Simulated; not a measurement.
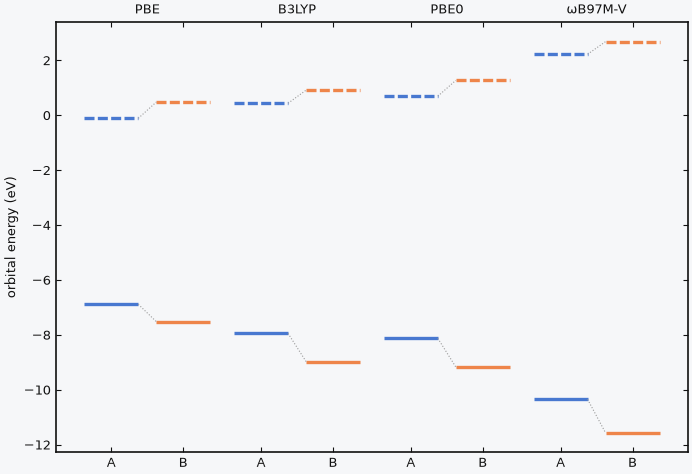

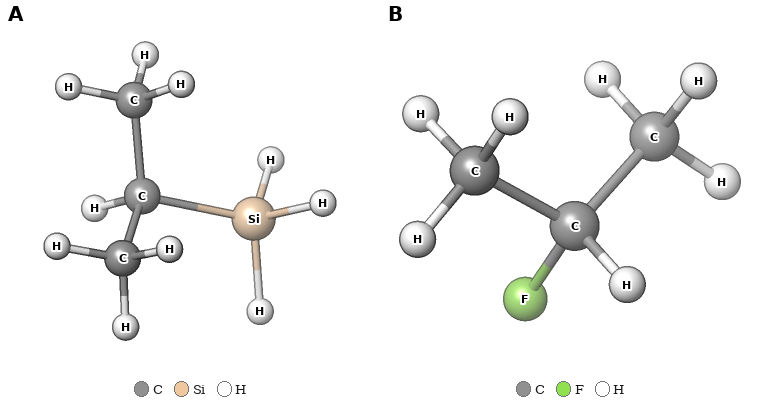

One change: A, C₃H₁₀Si (SMILES CC(C)[SiH3]), becomes B, C₃H₇F (SMILES CC(C)F). SiH₃ on C is replaced by F. HOMO (solid) and LUMO (dashed) computed in def2-TZVPP at PBE0-D4/def2-TZVP geometries, both minima by their frequencies, gas phase. Empty levels above zero depend strongly on the basis.

### What does the change do to HOMO and LUMO?

PBE: the HOMO falls by 0.63 eV, the LUMO rises by 0.59 eV, and the separation goes from 6.77 to 7.99 eV. B3LYP: the HOMO falls by 1.03 eV, the LUMO rises by 0.48 eV, and the separation goes from 8.38 to 9.88 eV. PBE0: the HOMO falls by 1.04 eV, the LUMO rises by 0.58 eV, and the separation goes from 8.82 to 10.44 eV. ωB97M-V: the HOMO falls by 1.22 eV, the LUMO rises by 0.46 eV, and the separation goes from 12.57 to 14.25 eV.

### Do the functionals agree on the effect?

They agree on the direction for both levels; the HOMO shift lies between −1.22 and −0.63 eV and the LUMO shift between 0.46 and 0.59 eV, while the separations themselves differ by up to 6.3 eV between functionals.
